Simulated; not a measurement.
# Hybrid functionals on fluorite-type CdF2, an end member of the CaF2–CdF2 series (96 atoms), part 3 of 3

What does exact exchange change in fluorite-type CdF2, an end member of the CaF2–CdF2 series (96 atoms)?

Kohn-Sham DFT, PBE, PAW (set soft_2), plane waves.

The cell: 32 Cd and 64 F. The Brillouin zone is sampled at Γ only, in a cell whose shortest periodic width is 11 Å.

So far. Step 5 (Functional LDA): Forces differ from the reference by 121 meV/Å r.m.s., 13 % of their size; the pressure by -11 GPa and the gap by -0.26 eV. Step 6 (Functional PBEsol): Forces differ from the reference by 66 meV/Å r.m.s., 7.3 % of their size; the pressure by -5.7 GPa and the gap by -0.15 eV.

## Step 8: The reference in detail

With the settings judged, the reference run is read for its physics.

Neighbours are counted within 2.67 Å (F-Cd).

Length of the force by element and coordination:

```tsv
element	coordination	atoms	mean length of the force (eV/Å)	spread	least	most
Cd	all	32	1.59	0.868	0.313	5.25
Cd	7	1	1.21	0	1.21	1.21
Cd	8	31	1.60	0.879	0.313	5.25
F	all	64	1.21	0.776	0.227	4.89
F	3	1	1.56	0	1.56	1.56
F	4	63	1.20	0.781	0.227	4.89
```

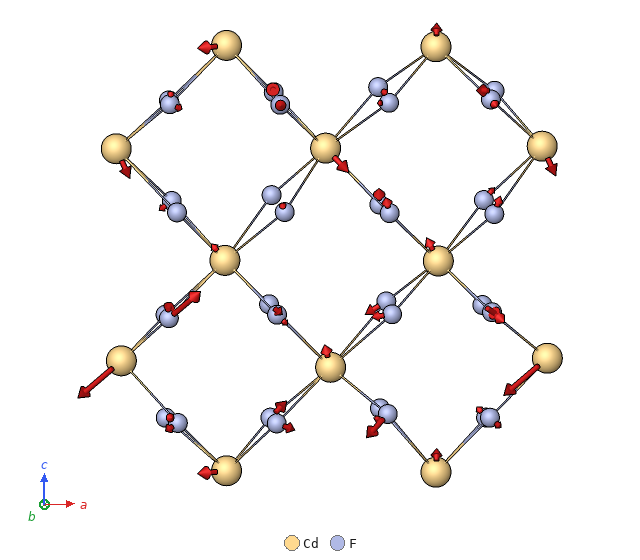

Forces as arrows; the longest in the cell is 5.25 eV/Å. Drawn is a slice 4 Å thick, seen along the normal of the ac plane.

Löwdin charges by element and coordination (they lack the spilled electrons, 0.046 e an atom on average):

```tsv
element	coordination	atoms	mean charge (e)	spread	least	most
Cd	all	32	1.55	0.0083	1.54	1.57
Cd	7	1	1.54	0	1.54	1.54
Cd	8	31	1.55	0.0081	1.54	1.57
F	all	64	-0.708	0.0038	-0.717	-0.700
F	3	1	-0.716	0	-0.716	-0.716
F	4	63	-0.708	0.0038	-0.717	-0.700
```

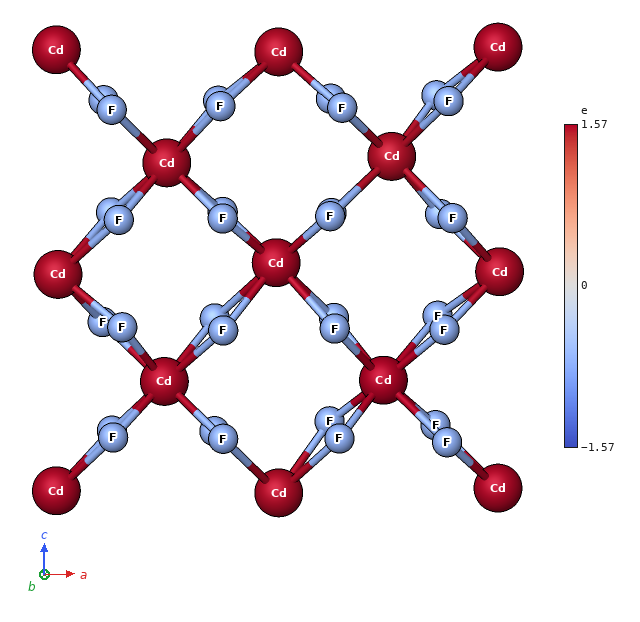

Atoms coloured by Löwdin charge. Drawn is a slice 4 Å thick, seen along the normal of the ac plane.

States in the cell by windows of 1 eV, zero at the Fermi level; the larger projections on atomic orbitals stand beside the total:

```tsv
from (eV)	to (eV)	total	F p	Cd d	Cd s
-18	-9	0.0	0.0	0.0	0.0
-9	-8	0.7	0.2	0.5	0.0
-8	-7	115.9	27.1	87.8	0.7
-7	-6	187.4	19.7	165.8	0.9
-6	-5	54.5	27.3	21.8	4.7
-5	-4	68.1	54.0	9.0	3.5
-4	-3	123.7	105.7	14.6	1.0
-3	-2	109.6	95.5	13.4	0.2
-2	-1	44.0	38.2	5.5	0.1
-1	0	0.0	0.0	0.0	0.0
0	1	0.5	0.0	0.0	0.4
1	2	1.5	0.0	0.0	1.2
2	3	2.2	0.4	0.0	1.6
3	4	9.8	1.6	0.0	7.2
4	5	22.6	4.3	0.0	16.7
```

The curve was stored every 0.10 eV, coarse against its broadening of 0.08 eV, so these counts are rough.

Between -26 and -18 eV lie 128 more states.

The stored curve holds about 832 of the 1088 electrons; the rest, give or take the few that broadening carries across the Fermi level, lie in deeper levels below its range.

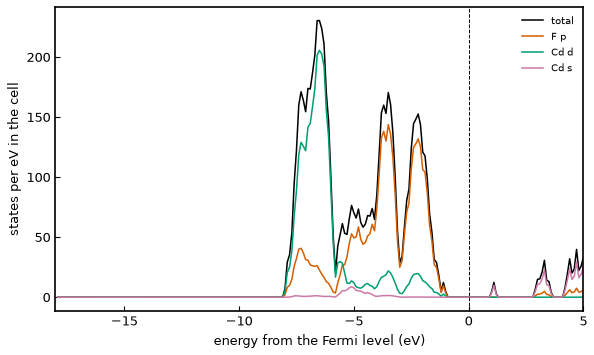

Total and projected density of states, with the broadening of the input.

The levels nearest the highest filled one (over half full), pooled over k-points and spins:

```tsv
level less the highest filled one (eV)	occupation
-0.471	2
-0.465	2
-0.356	2
-0.291	2
-0.234	2
0	2
2.18	0
4.06	0
4.19	0
4.33	0
4.36	0
4.43	0
```

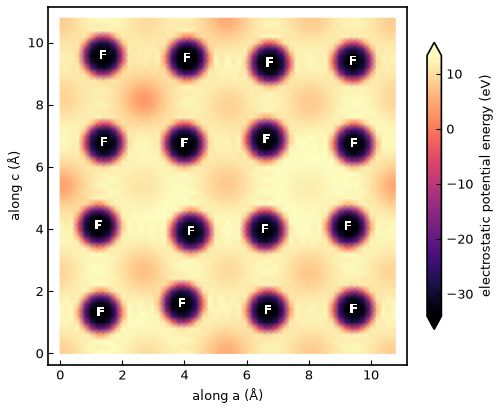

Electrostatic potential energy in the ac plane at fractional y = 0.115, with atoms of F within 0.2 Å of it. With pseudopotentials it is smooth inside the atoms' cores, unlike the true potential.

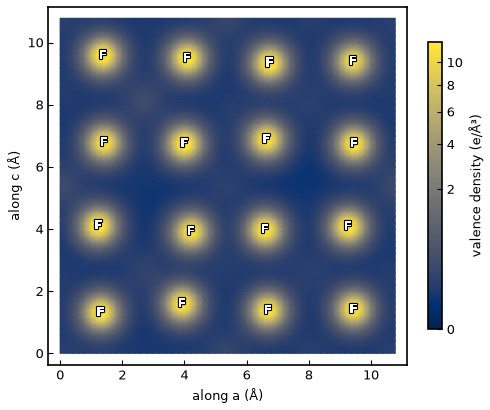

Valence density in the ac plane at fractional y = 0.115, with atoms of F within 0.2 Å of it. It is the smooth field of the valence electrons, not physical close to the nuclei. The colour scale is stretched toward low values.

Mean Löwdin charges: Cd +1.55, F -0.71 e (they miss 0.41 % of the electrons, so they add up to more than the cell's charge). The largest share in the top eV of filled states is F p (87 % of the projected weight), and in the lowest eV of empty states Cd s (81 % of the projected weight).

## Step 9: Local order

These statistics describe the geometry on which the runs were made.

Density 6.38 g/cm³, 13.05 Å³ an atom.

g(r), total and by pair (bins of 0.2 Å):

```tsv
r (Å)	total	F-F	F-Cd	Cd-Cd
1.90	0.03	0.00	0.07	0.00
2.10	0.81	0.00	1.82	0.00
2.30	2.96	0.13	6.53	0.00
2.50	1.92	1.42	2.90	0.00
2.70	1.62	3.48	0.17	0.00
2.90	0.62	1.39	0.00	0.00
3.10	0.01	0.03	0.00	0.00
3.30	0.00	0.00	0.00	0.00
3.50	0.23	0.43	0.00	0.38
3.70	1.78	2.67	0.00	5.36
3.90	2.00	2.79	0.00	6.72
4.10	0.32	0.55	0.07	0.42
4.30	1.26	0.05	2.79	0.00
4.50	2.75	0.93	5.25	0.00
4.70	1.21	1.51	1.22	0.00
4.90	0.17	0.36	0.03	0.00
5.10	0.11	0.19	0.00	0.18
5.30	0.48	0.70	0.00	1.51
5.50	0.46	0.59	0.08	1.43
5.70	0.80	0.41	1.36	0.09
5.90	2.25	1.89	3.19	0.00
6.10	1.44	2.49	0.77	0.00
6.30	0.41	0.83	0.02	0.27
6.50	1.24	1.79	0.00	4.03
6.70	1.40	1.88	0.27	4.00
6.90	1.20	0.29	2.33	0.29
7.10	0.98	0.01	2.19	0.00
7.30	0.18	0.08	0.30	0.07
```

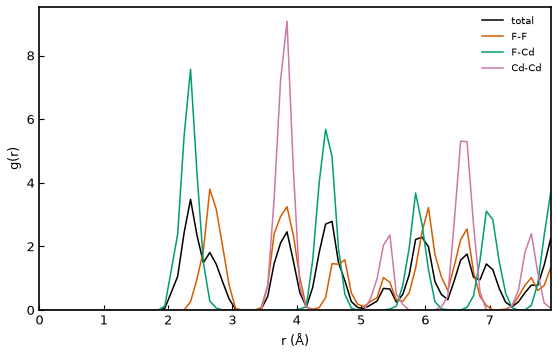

Pair distribution functions.

Bonds by pair of elements; cutoffs follow the first minimum of g(r), held within bounds set by covalent radii, and pairs that aren't listed don't count as bonded:

```tsv
pair A-B	cutoff (Å)	bonds	mean length (Å)	spread (Å)	shortest (Å)	B about A	A about B
F-Cd	2.67	255	2.34	0.127	1.91	3.98	7.97
```

How many atoms have how many bonded neighbours:

```tsv
element	mean	3	4	7	8
Cd	7.97	0	0	1	31
F	3.98	1	63	0	0
```

First main peaks of g(r), for some of the pairs, lie near 2.68 Å (F-F), 2.33 Å (F-Cd) and 3.82 Å (Cd-Cd). By these cutoffs 97 % of Cd atoms have 8 and 98 % of F atoms have 4 bonded neighbours.

The surroundings of F62, which has 3 bonded neighbours where the commonest count for F is 4, nearest first, numbered as they follow in the input and with coordinates relative to it.

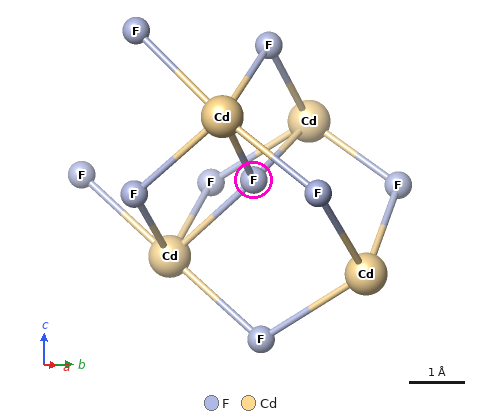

The atoms of the table, within 3.6 Å (arrows a, b, c point along x, y, z); some may hide others; the central atom is ringed.

```tsv
atom	x	y	z	distance (Å)	bonds	Löwdin charge (e)	Fx	Fy	Fz (eV/Å)
F62	0.00	0.00	0.00	0.00	3	-0.72	0.35	1.15	-0.99
Cd64	-1.17	1.47	1.04	2.14	8	1.56	-1.10	-0.11	1.54
Cd67	1.41	-1.14	1.19	2.17	8	1.55	0.94	-0.48	-0.34
Cd61	-1.29	-1.13	-1.44	2.24	8	1.56	0.02	-0.26	-0.98
F93	0.11	-2.35	-0.27	2.36	4	-0.70	-0.11	-1.12	1.22
F72	0.10	0.20	2.46	2.47	4	-0.71	-0.14	0.06	0.74
F18	-2.64	0.12	-0.14	2.64	4	-0.70	0.04	1.10	-0.17
Cd70	1.43	1.69	-1.65	2.76	7	1.54	0.51	-0.73	0.81
F69	-0.06	2.82	-0.07	2.82	4	-0.70	1.49	0.60	-0.55
F66	2.82	0.24	-0.15	2.83	4	-0.71	-0.20	-0.09	0.05
F60	-0.04	0.21	-2.90	2.91	4	-0.71	1.30	-0.21	0.88
F47	-2.63	-2.39	-0.01	3.55	4	-0.71	0.13	-0.02	-0.21
F89	0.07	-2.36	2.71	3.59	4	-0.71	0.40	-0.53	-0.32
```

The column of bonds counts only the pairs F-Cd within 2.67 Å; other neighbours, such as metal atoms beside each other in a compound, aren't counted, and periodic images can show an atom twice.

## Step 10: Outcome

```yaml
free_energy_per_atom: -3290.6187 eV/atom
density: 6.38 g/cm³
pressure: 8.895 GPa
r_m_s_force_component: 0.9077 eV/Å
spacing_of_highest_filled_and_lowest_empty_level: 2.181 eV
wall_time_of_the_5_dft_runs: 15 min
```

In words: In order of size, the gap is 1.92 eV (LDA), 2.03 eV (PBEsol), 2.18 eV (PBE), 2.79 eV (r2SCAN) and 4.19 eV (HSE06). Among the changes of functional, dispersion, potentials or spin set against this reference, functional LDA moves the forces most, by 121 meV/Å r.m.s. (13 %). The gap changes by +2.01 eV with HSE06.

Between filled and empty levels lie 2.18 eV at Γ alone; the mesh holds the band edges only if they fold onto it, so the gap at this level can be narrower or closed, while semilocal functionals tend to narrow gaps against experiment. With the cutoffs above, 97 % of Cd atoms have 8 and 98 % of F atoms have 4 bonded neighbours.

**Limits.** The geometry was built by rule, was displaced at random and isn't relaxed at this level: its force components are 0.91 eV/Å r.m.s. The pressure of 8.9 GPa belongs to a cell and atoms that aren't relaxed at this level.

Wall times in the study that this comes from, which may hold more runs than are used here (SCF and DOS, CdF2, 96 atoms, k-mesh 1×1×1), all on 4 threads of Arm Neoverse V1, shared host:

| level | cutoff | wall time |
| --- | --- | --- |
| PBE | 420 eV | 42 s |
| HSE06 | 420 eV | 12 min |
| r2SCAN | 500 eV | 78 s |
| LDA | 420 eV | 38 s |
| PBEsol | 420 eV | 39 s |

[Logs are printed without paths, hosts, clocks, repeated set-up lines and the standing remarks that a program may print on its own settings, such as how far it seeks lower states.]

[Hosts, paths, dates, database ids (printed as entryN), source tags and the programs' standing remarks are cut or masked in the printed files.]
